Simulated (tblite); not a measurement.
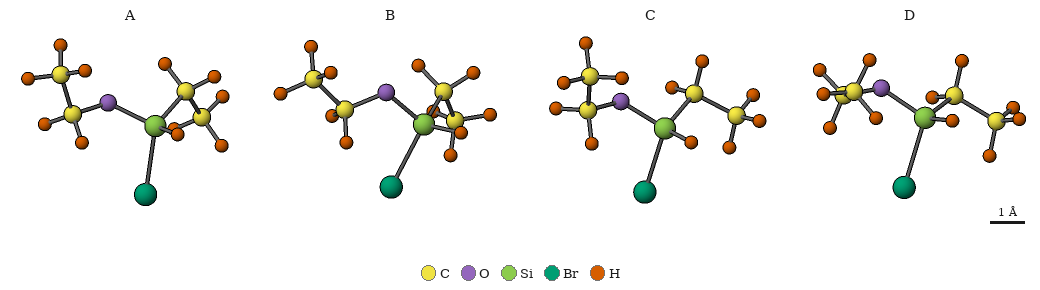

4 geometries from one relaxation of C4H11BrOSi, in shuffled order. A ball-and-stick model, seen from a free direction.

Computed with GFN2-xTB geometry optimisation, gas phase (tblite 0.8.0). 

### Order the frames from highest to lowest energy.

B, A, C, D. They are steps 0, 64, 146, 226, at +22.2 kcal/mol, +3.04 kcal/mol, +1.21 kcal/mol relative to the last. The energy falls by 22.2 kcal/mol in 226 geometry steps. An H atom moves most after the best rigid fit: 2.08 Å. Largest moves by element: H 2.08 Å, O 1.30 Å, C 0.84 Å, Si 0.72 Å, Br 0.21 Å. Near-neighbour distances that change, for instance: O–Si 1.718 → 1.609 Å, C–O 1.358 → 1.402 Å, C–H 1.134 → 1.092 Å, Br–Si 2.253 → 2.225 Å. Bond angles that change, for instance: C–O–Si 114.1° → 129.9°, Br–Si–H 112.9° → 103.4°, O–Si–H 107.4° → 114.4°. Among other motions, groups turn about C–O by about 115°, C–C by about 55°, O–Si by about 55°.

Cost: the GFN2-xTB geometry optimisation behind this (18 atoms in its input) took 3.1 s of wall time on one thread of Arm Neoverse N1, with a peak memory of 0.18 GiB. The host was shared with other jobs.
